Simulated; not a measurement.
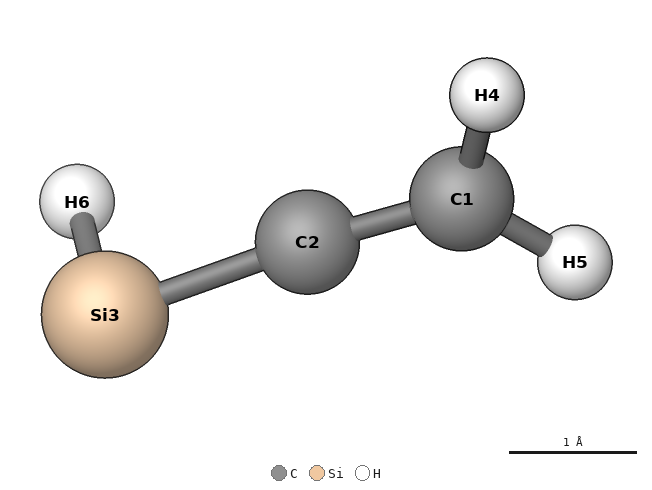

The view is orthographic, and the bar gives the scale. Charge −1, singlet. Computed geometry: PBE0-D4/def2-TZVPD optimisation. No frequency run is at hand to confirm it as a minimum.

Reconstruct the coordinates (Å) as seen: x to the right, y up, z towards the viewer, origin at the mean of the atomic positions.

```xyz
6
C2H3Si
C    1.00   0.16   0.45
C   -0.22  -0.18   0.08
Si  -1.83  -0.76  -0.25
H    1.20   0.98   1.15
H    1.90  -0.34   0.07
H   -2.05   0.14  -1.49
```

Run time: the PBE0-D4/def2-TZVPD run behind this (6 atoms in its input) took 9 s on 2 threads of AMD EPYC 9R14. The host was shared with other jobs. The program was a development build.
